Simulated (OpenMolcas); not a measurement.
# SiNH4F (SMILES N[SiH2]F): methods side by side

SiNH4F: 7 atoms, total charge 0, spin state singlet. SMILES: `N[SiH2]F`. The coordinates come from a PBE0-D4/def2-TZVP relaxation. This is one conformer, not always the lowest.

Quantity: the HOMO–LUMO gap, in eV. The values are calculated.

```csv
level,kind,program,value (eV),CPU time
HF/aug-cc-pVDZ,Hartree–Fock,OpenMolcas,12.71,12 s
SVWN5/aug-cc-pVDZ,LDA,OpenMolcas,5.95,25 s
PBE/aug-cc-pVDZ,GGA,OpenMolcas,5.83,36 s
revPBE/aug-cc-pVDZ,GGA,OpenMolcas,5.75,36 s
TPSS/aug-cc-pVDZ,meta-GGA,OpenMolcas,6.03,49 s
r2SCAN/aug-cc-pVDZ,meta-GGA,OpenMolcas,6.75,43 s
BHLYP/aug-cc-pVDZ,global hybrid,OpenMolcas,9.59,33 s
PBE0/aug-cc-pVDZ,global hybrid,OpenMolcas,7.88,35 s
```

The values span 5.75 to 12.71 eV. Orbital gaps aren't excitation energies; they tend to grow with the share of exact exchange. CPU times are rough (shared hosts): they show what a rung costs within a factor of a few.

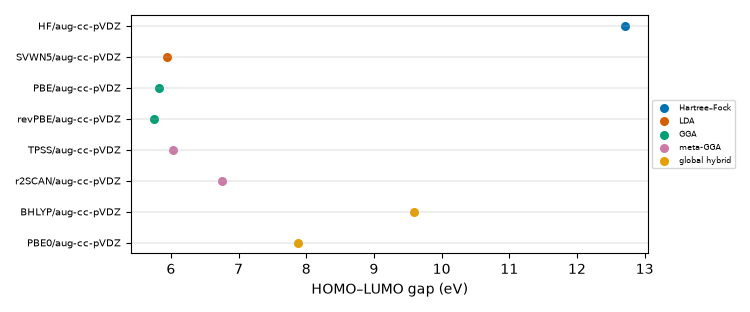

The values of the table, level by level.

Hardware for the timed runs behind this: one thread of Intel Xeon 6975P-C (Granite Rapids). The machines were shared with other jobs.
